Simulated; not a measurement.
## Run report: C₂H₆FSi (charge +1), nudged elastic band

System: C₂H₆FSi, charge +1, SMILES C[Si+](C)F.
Method: RKS PBE0-D4/def2-SVP.

It belongs to a series of runs on one base structure; here: band between the two ends. Figures and captions count atoms from 1; the log counts them from 0 in places.

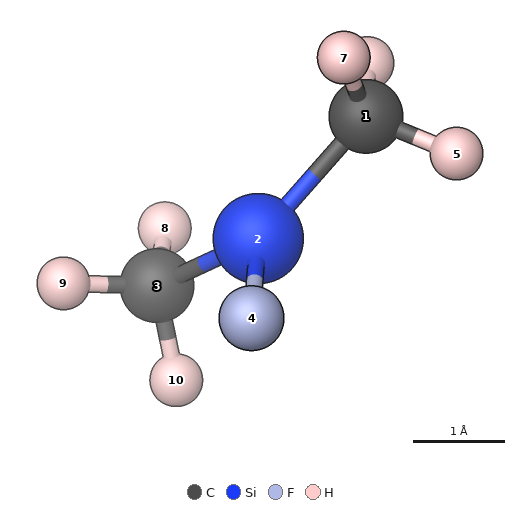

Figure 1. The structure as given in the input (ball-and-stick view, seen at a tilt; atoms are numbered from 1 in the order of the input). Bond lengths as drawn: C–H 1.10 to 1.11 Å, C–Si 1.81 Å and F–Si 1.58 Å.

Input
```yaml
crystal:
  periodic: [false, false, false]
  atoms:
    - { symbol: C, position_ang: [-0.880025, 1.268597, -0.625097] }
    - { symbol: Si, position_ang: [0.13918, -0.218711, -0.449603] }
    - { symbol: C, position_ang: [0.757267, -1.075449, 1.022005] }
    - { symbol: F, position_ang: [0.563874, -0.886237, -1.821801] }
    - { symbol: H, position_ang: [-1.798066, 1.015612, -1.186435] }
    - { symbol: H, position_ang: [-1.147303, 1.703566, 0.349143] }
    - { symbol: H, position_ang: [-0.334471, 2.014256, -1.231758] }
    - { symbol: H, position_ang: [0.436989, -0.582883, 1.951835] }
    - { symbol: H, position_ang: [1.861123, -1.116902, 0.981425] }
    - { symbol: H, position_ang: [0.401423, -2.121848, 1.010285] }
total_charge: 1
basis:
  gaussian: { orbitals: def2-SVP }
hamiltonian:
  xc: pbe0
  dispersion: d4
neb:
  order_check: false
  images: 7
  f_tol: 0.05
  max_iterations: 60
  final_atoms:
    - { symbol: C, position_ang: [-0.88566942, 1.26417821, -0.62594488] }
    - { symbol: Si, position_ang: [0.28086988, -0.10670897, -0.42312751] }
    - { symbol: C, position_ang: [0.63841297, -1.1695198, 0.9995196] }
    - { symbol: F, position_ang: [1.13702029, -0.43349941, -1.7151109] }
    - { symbol: H, position_ang: [-1.45040378, 1.46601543, 0.29608251] }
    - { symbol: H, position_ang: [-0.33322219, 2.17075761, -0.93344004] }
    - { symbol: H, position_ang: [-1.58545344, 1.02692507, -1.44816321] }
    - { symbol: H, position_ang: [0.02018721, -0.91324451, 1.87239258] }
    - { symbol: H, position_ang: [1.70889148, -1.08010642, 1.26029648] }
    - { symbol: H, position_ang: [0.46935799, -2.22479622, 0.71749436] }
  initial_path:
    images:
      - { positions_ang: [[-0.880025, 1.268597, -0.625097], [0.13918, -0.218711, -0.449603], [0.757267, -1.075449, 1.022005], [0.563874, -0.886237, -1.821801], [-1.798066, 1.015612, -1.186435], [-1.147303, 1.703566, 0.349143], [-0.334471, 2.014256, -1.231758], [0.436989, -0.582883, 1.951835], [1.861123, -1.116902, 0.981425], [0.401423, -2.121848, 1.010285]] }
      - { positions_ang: [[-0.89034317, 1.28812246, -0.64330515], [0.15256573, -0.18972084, -0.4208618], [0.75017625, -1.11246405, 1.03022533], [0.65850528, -0.7966921, -1.78237037], [-1.83980522, 1.03298443, -1.01254717], [-1.03104538, 1.83815585, 0.23123257], [-0.46853723, 1.9127571, -1.36407169], [0.39130451, -0.68691763, 1.96658556], [1.84922663, -1.12792274, 1.03542036], [0.42794361, -2.15830148, 0.95969135]] }
      - { positions_ang: [[-0.90066134, 1.30764793, -0.66151329], [0.16595145, -0.16073068, -0.3921206], [0.74308551, -1.14947911, 1.03844567], [0.75313655, -0.7071472, -1.74293975], [-1.88154444, 1.05035685, -0.83865935], [-0.91478777, 1.9727457, 0.11332214], [-0.60260346, 1.8112582, -1.49638537], [0.34562001, -0.79095227, 1.98133613], [1.83733026, -1.13894348, 1.08941573], [0.45446422, -2.19475495, 0.9090977]] }
      - { positions_ang: [[-0.9109795, 1.32717339, -0.67972144], [0.17933718, -0.13174052, -0.36337941], [0.73599476, -1.18649416, 1.046666], [0.84776783, -0.61760229, -1.70350912], [-1.92328367, 1.06772928, -0.66477152], [-0.79853015, 2.10733555, -0.00458829], [-0.73666969, 1.7097593, -1.62869906], [0.29993552, -0.8949869, 1.99608669], [1.82543389, -1.14996421, 1.14341109], [0.48098483, -2.23120843, 0.85850406]] }
      - { positions_ang: [[-0.92129767, 1.34669885, -0.69792959], [0.19272291, -0.10275036, -0.33463821], [0.72890402, -1.22350921, 1.05488633], [0.94239911, -0.52805739, -1.66407849], [-1.96502289, 1.0851017, -0.4908837], [-0.68227253, 2.2419254, -0.12249873], [-0.87073592, 1.60826041, -1.76101274], [0.25425103, -0.99902154, 2.01083725], [1.81353752, -1.16098495, 1.19740646], [0.50750544, -2.26766191, 0.80791041]] }
      - { positions_ang: [[-0.91239061, 1.32606869, -0.67993341], [0.21475965, -0.10374001, -0.35676053], [0.70628125, -1.21001186, 1.04104465], [0.9910544, -0.5044179, -1.6768366], [-1.83636811, 1.18033014, -0.29414214], [-0.59500995, 2.22413345, -0.32523405], [-1.0494153, 1.46292657, -1.68280036], [0.19573507, -0.97757728, 1.97622609], [1.78737601, -1.14076532, 1.21312896], [0.49796858, -2.25694548, 0.7853064]] }
      - { positions_ang: [[-0.90348354, 1.30543853, -0.66193723], [0.23679639, -0.10472967, -0.37888286], [0.68365849, -1.19651451, 1.02720296], [1.0397097, -0.4807784, -1.6895947], [-1.70771333, 1.27555857, -0.09740059], [-0.50774736, 2.2063415, -0.52796938], [-1.22809468, 1.31759274, -1.60458797], [0.13721912, -0.95613302, 1.94161492], [1.7612145, -1.12054569, 1.22885147], [0.48843172, -2.24622906, 0.76270239]] }
      - { positions_ang: [[-0.89457648, 1.28480837, -0.64394105], [0.25883314, -0.10571932, -0.40100518], [0.66103573, -1.18301715, 1.01336128], [1.08836499, -0.4571389, -1.7023528], [-1.57905855, 1.370787, 0.09934096], [-0.42048477, 2.18854955, -0.73070471], [-1.40677406, 1.1722589, -1.52637559], [0.07870317, -0.93468876, 1.90700375], [1.73505299, -1.10032605, 1.24457397], [0.47889485, -2.23551264, 0.74009838]] }
      - { positions_ang: [[-0.88566942, 1.26417821, -0.62594488], [0.28086988, -0.10670897, -0.42312751], [0.63841297, -1.1695198, 0.9995196], [1.13702029, -0.43349941, -1.7151109], [-1.45040378, 1.46601543, 0.29608251], [-0.33322219, 2.17075761, -0.93344004], [-1.58545344, 1.02692507, -1.44816321], [0.02018721, -0.91324451, 1.87239258], [1.70889148, -1.08010642, 1.26029648], [0.46935799, -2.22479622, 0.71749436]] }
```

Launch command:
```bash
dft run input.yaml --threads 1 --pin off --max-ram 2048MiB --backend cpu --events-out ev --progress --plain --runs-dir out
```

The program's output
```
Engine: dft, aarch64-unknown-linux-gnu
Functional definition: PBE0
  parameter a = 0.25
  parameter kappa = 0.804
  parameter beta = 0.06672455060314922
  exchange = (1 - a)*pbe_x(kappa = kappa, mu = beta*pi^2/3) + a*exact_x
  correlation = pbe_c(beta = beta)
962 factors; integrals over basis functions are off by at most 3.9e-4 eV
mean field evaluation 1: about -12731.9721 eV, gradient 8.2e1 eV
mean field evaluation 2: about -12724.7468 eV, gradient 1.0e2 eV
mean field evaluation 4: about -12745.5572 eV, gradient 2.7e0 eV
mean field evaluation 8: about -12745.5815 eV, gradient 9.8e-2 eV
mean field -12745.58154065 eV, -468.3914823536 hartree, gradient 4.7e-6 eV, S^2 0.000000; 0 other end points of the search recorded, 0 dependent functions left out
the calculation of the forces begins
reference -12745.58156270 eV, -468.3914831636 hartree; 20, 20 occupied and 70, 70 virtual orbitals, 962 factors
962 factors; integrals over basis functions are off by at most 5.4e-4 eV
mean field evaluation 16: about -12731.9720 eV, gradient 8.2e1 eV
mean field -12745.58154420 eV, -468.3914824838 hartree, gradient 3.5e-6 eV, S^2 0.000000; 0 other end points of the search recorded, 0 dependent functions left out
[... from here on the field's lines of each further geometry are left out, up to the last ...]
NEB iter   1: max|band force component| = 4.748e0 eV/Å  barrier→ = 0.8833 eV  barrier← = 0.8833 eV  Δτ_max = 0.1145 Å  (216 SCF iters)
NEB iter   2: max|band force component| = 9.875e-1 eV/Å  barrier→ = 0.0626 eV  barrier← = 0.0626 eV  Δτ_max = 0.1184 Å  (172 SCF iters)
NEB iter   3: max|band force component| = 2.190e-1 eV/Å  barrier→ = 0.0058 eV  barrier← = 0.0058 eV  CI = image 6  Δτ_max = 0.0584 Å  (171 SCF iters)
NEB iter   4: max|band force component| = 2.065e-1 eV/Å  barrier→ = 0.0029 eV  barrier← = 0.0029 eV  CI = image 4  Δτ_max = 0.0310 Å  (171 SCF iters)
NEB iter   5: max|band force component| = 8.501e-2 eV/Å  barrier→ = -0.0004 eV  barrier← = -0.0004 eV  CI = image 7  Δτ_max = 0.0065 Å  (168 SCF iters)
the calculation of the forces begins
reference -12745.58276823 eV, -468.3915274660 hartree; 20, 20 occupied and 70, 70 virtual orbitals, 962 factors
962 factors; integrals over basis functions are off by at most 1.2e-3 eV
mean field evaluation 416: about -12724.7370 eV, gradient 1.0e2 eV
mean field -12745.58193170 eV, -468.3914967242 hartree, gradient 1.7e-5 eV, S^2 0.000000; 1 other end points of the search recorded, 0 dependent functions left out
the calculation of the forces begins
reference -12745.58195398 eV, -468.3914975430 hartree; 20, 20 occupied and 70, 70 virtual orbitals, 962 factors
NEB iter   6: max|band force component| = 3.442e-2 eV/Å  barrier→ = -0.0004 eV  barrier← = -0.0004 eV  CI = image 7  Δτ_max = 0.0000 Å  (341 SCF iters)
```

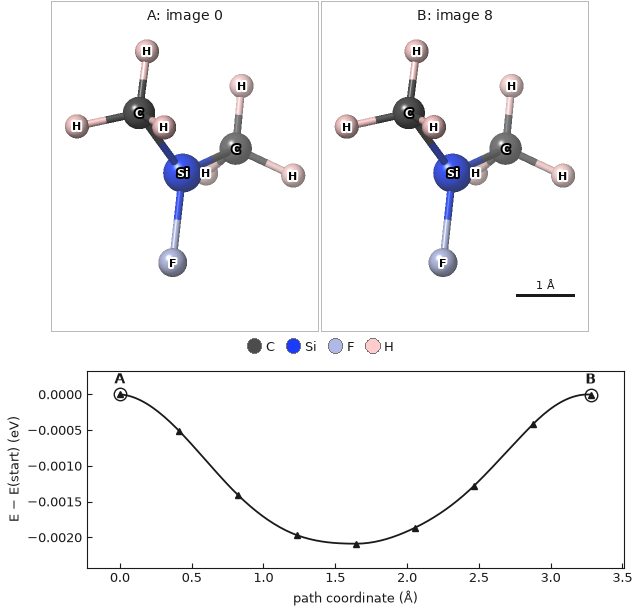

Figure 2. Images of the last band (counted from 0; ball-and-stick, seen at a tilt) above the energy along the path; the line is a cubic interpolation that uses the forces. No image lies above both ends; the end is 0.000 eV below the start. The path is 3.28 Å long. The band converged in 6 iterations.

```
Total energy: -12745.70337145 eV, -468.3959595527 hartree
Atom 0 at    -0.898770     1.250761    -0.634071 Å, force    -0.000451     0.007896     0.001325 eV/Å
Atom 1 at     0.268552    -0.119685    -0.432250 Å, force    -0.002085    -0.003765    -0.006206 eV/Å
Atom 2 at     0.648422    -1.157936     1.002639 Å, force     0.002447    -0.000565     0.001510 eV/Å
Atom 3 at     1.114934    -0.459294    -1.727388 Å, force    -0.001824     0.001936     0.003253 eV/Å
Atom 4 at    -1.608385     1.313065     0.204819 Å, force     0.006015    -0.001304    -0.008951 eV/Å
Atom 5 at    -0.323068     2.195012    -0.687305 Å, force    -0.007843    -0.007036     0.001360 eV/Å
Atom 6 at    -1.438954     1.151378    -1.591530 Å, force     0.004720     0.000896     0.007278 eV/Å
Atom 7 at     0.052207    -0.879263     1.883891 Å, force     0.000404     0.001800     0.000704 eV/Å
Atom 8 at     1.725543    -1.077878     1.236807 Å, force    -0.000319    -0.000610     0.000261 eV/Å
Atom 9 at     0.459509    -2.216160     0.744387 Å, force    -0.001064     0.000753    -0.000533 eV/Å
Dipole moment:    -0.308464     0.131736     0.486248 e Å
this run last wrote the band of iteration 6 to [file]
```

The last band as extended XYZ (Å, eV, eV/Å)
```
10
Properties=species:S:1:pos:R:3:forces:R:3 image=0 energy=-12745.70293
C    -0.8800    1.2686   -0.6251    0.0016  -0.0027   0.0004
Si    0.1392   -0.2187   -0.4496   -0.0006   0.0019   0.0031
C     0.7573   -1.0754    1.0220   -0.0014   0.0014  -0.0025
F     0.5639   -0.8862   -1.8218    0.0002  -0.0006  -0.0008
H    -1.7981    1.0156   -1.1864   -0.0006   0.0010  -0.0003
H    -1.1473    1.7036    0.3491    0.0001  -0.0001  -0.0007
H    -0.3345    2.0143   -1.2318   -0.0007   0.0009  -0.0004
H     0.4370   -0.5829    1.9518    0.0002  -0.0004  -0.0006
H     1.8611   -1.1169    0.9814    0.0005  -0.0008   0.0009
H     0.4014   -2.1218    1.0103    0.0007  -0.0007   0.0008
10
Properties=species:S:1:pos:R:3:forces:R:3 image=1 energy=-12745.70344
C    -0.8660    1.2770   -0.6286   -0.0018   0.0068  -0.0039
Si    0.1737   -0.1957   -0.4516    0.0052  -0.0014  -0.0093
C     0.7308   -1.0913    1.0211   -0.0024  -0.0045   0.0000
F     0.6686   -0.8193   -1.8211   -0.0026   0.0018   0.0059
H    -1.8640    0.9591   -0.9875    0.0048   0.0017   0.0039
H    -0.9865    1.8126    0.3252    0.0019  -0.0037  -0.0046
H    -0.4469    1.9468   -1.3992   -0.0047  -0.0049   0.0066
H     0.3471   -0.6421    1.9488   -0.0014   0.0010  -0.0005
H     1.8362   -1.1014    1.0415   -0.0004   0.0017   0.0009
H     0.4071   -2.1457    0.9515    0.0014   0.0016   0.0009
10
Properties=species:S:1:pos:R:3:forces:R:3 image=2 energy=-12745.70434
C    -0.8592    1.2774   -0.6363   -0.0127   0.0156  -0.0059
Si    0.2066   -0.1765   -0.4582    0.0134  -0.0034  -0.0262
C     0.7057   -1.1018    1.0167   -0.0009  -0.0107   0.0020
F     0.7804   -0.7551   -1.8169   -0.0088   0.0063   0.0188
H    -1.9015    0.9249   -0.7686    0.0196   0.0090   0.0043
H    -0.8298    1.9112    0.2649    0.0009  -0.0134  -0.0181
H    -0.5854    1.8568   -1.5334   -0.0089  -0.0123   0.0233
H     0.2617   -0.6896    1.9348   -0.0020   0.0017  -0.0014
H     1.8083   -1.0860    1.0975   -0.0023   0.0033   0.0008
H     0.4133   -2.1612    0.8996    0.0018   0.0039   0.0025
10
Properties=species:S:1:pos:R:3:forces:R:3 image=3 energy=-12745.70490
C    -0.8630    1.2681   -0.6453   -0.0225   0.0191   0.0002
Si    0.2355   -0.1608   -0.4658    0.0201  -0.0063  -0.0344
C     0.6819   -1.1107    1.0100    0.0056  -0.0189   0.0054
F     0.9018   -0.6821   -1.8053   -0.0144   0.0094   0.0256
H    -1.9098    0.9198   -0.5465    0.0215   0.0083  -0.0026
H    -0.6866    1.9953    0.1664   -0.0013  -0.0153  -0.0172
H    -0.7407    1.7483   -1.6287   -0.0025  -0.0098   0.0217
H     0.1790   -0.7342    1.9129   -0.0021   0.0024  -0.0014
H     1.7779   -1.0699    1.1504   -0.0049   0.0042  -0.0002
H     0.4240   -2.1738    0.8519    0.0005   0.0069   0.0028
10
Properties=species:S:1:pos:R:3:forces:R:3 image=4 energy=-12745.70502
C    -0.8782    1.2531   -0.6521   -0.0033   0.0140   0.0053
Si    0.2592   -0.1441   -0.4655    0.0126  -0.0050  -0.0221
C     0.6608   -1.1242    1.0034    0.0130  -0.0199   0.0028
F     1.0304   -0.5845   -1.7769   -0.0103   0.0058   0.0140
H    -1.8935    0.9465   -0.3412    0.0008  -0.0025  -0.0006
H    -0.5689    2.0676    0.0286   -0.0018  -0.0031  -0.0034
H    -0.9000    1.6229   -1.6880    0.0007  -0.0032   0.0003
H     0.1037   -0.7886    1.8903   -0.0036   0.0039   0.0013
H     1.7471   -1.0601    1.1980   -0.0063   0.0027   0.0004
H     0.4393   -2.1887    0.8034   -0.0018   0.0072   0.0020
10
Properties=species:S:1:pos:R:3:forces:R:3 image=5 energy=-12745.70480
C    -0.8922    1.2453   -0.6521   -0.0224   0.0207   0.0108
Si    0.2606   -0.1387   -0.4576    0.0120   0.0021  -0.0203
C     0.6555   -1.1345    1.0027    0.0056  -0.0135   0.0045
F     1.0729   -0.5360   -1.7579   -0.0078   0.0042   0.0118
H    -1.8396    1.0376   -0.1242    0.0313   0.0068  -0.0209
H    -0.4458    2.1421   -0.1784   -0.0130  -0.0275  -0.0160
H    -1.0795    1.4638   -1.7152    0.0021  -0.0026   0.0291
H     0.0792   -0.8223    1.8860   -0.0021   0.0044  -0.0004
H     1.7376   -1.0589    1.2152   -0.0036   0.0021  -0.0016
H     0.4514   -2.1983    0.7815   -0.0020   0.0035   0.0030
10
Properties=species:S:1:pos:R:3:forces:R:3 image=6 energy=-12745.70421
C    -0.9008    1.2446   -0.6448   -0.0137   0.0050   0.0074
Si    0.2613   -0.1309   -0.4444    0.0062   0.0025  -0.0122
C     0.6532   -1.1463    1.0035    0.0009  -0.0042   0.0007
F     1.0954   -0.4945   -1.7409   -0.0042   0.0028   0.0066
H    -1.7435    1.1657    0.0613    0.0205   0.0022  -0.0200
H    -0.3606    2.1871   -0.4256   -0.0106  -0.0181  -0.0046
H    -1.2633    1.3014   -1.6844    0.0047   0.0042   0.0207
H     0.0676   -0.8526    1.8870   -0.0010   0.0041   0.0001
H     1.7330   -1.0668    1.2248   -0.0012   0.0005  -0.0010
H     0.4577   -2.2076    0.7634   -0.0016   0.0010   0.0022
10
Properties=species:S:1:pos:R:3:forces:R:3 image=7 energy=-12745.70335
C    -0.8988    1.2508   -0.6341   -0.0005   0.0079   0.0013
Si    0.2686   -0.1197   -0.4323   -0.0021  -0.0038  -0.0062
C     0.6484   -1.1579    1.0026    0.0024  -0.0006   0.0015
F     1.1149   -0.4593   -1.7274   -0.0018   0.0019   0.0033
H    -1.6084    1.3131    0.2048    0.0060  -0.0013  -0.0090
H    -0.3231    2.1950   -0.6873   -0.0078  -0.0070   0.0014
H    -1.4390    1.1514   -1.5915    0.0047   0.0009   0.0073
H     0.0522   -0.8793    1.8839    0.0004   0.0018   0.0007
H     1.7255   -1.0779    1.2368   -0.0003  -0.0006   0.0003
H     0.4595   -2.2162    0.7444   -0.0011   0.0008  -0.0005
10
Properties=species:S:1:pos:R:3:forces:R:3 image=8 energy=-12745.70294
C    -0.8857    1.2642   -0.6259   -0.0010   0.0020   0.0012
Si    0.2809   -0.1067   -0.4231    0.0007  -0.0006  -0.0006
C     0.6384   -1.1695    0.9995   -0.0007  -0.0001   0.0018
F     1.1370   -0.4335   -1.7151   -0.0002   0.0001   0.0003
H    -1.4504    1.4660    0.2961    0.0006  -0.0009  -0.0001
H    -0.3332    2.1708   -0.9334   -0.0001  -0.0006  -0.0007
H    -1.5855    1.0269   -1.4482    0.0004   0.0000  -0.0004
H     0.0202   -0.9132    1.8724   -0.0002   0.0003  -0.0007
H     1.7089   -1.0801    1.2603    0.0000  -0.0003  -0.0006
H     0.4694   -2.2248    0.7175    0.0006  -0.0001  -0.0003
```

Summary

```tsv
quantity	value
outcome	converged
highest image above the start	0.000 eV
highest image above the end	0.000 eV
hardware	1 thread of Arm Neoverse V1, 24 GiB of memory available, shared host
wall time	2.5 min
peak memory	0.17 GiB
```

Remarks

Whether the highest image is a saddle point, and of what order, was not checked.
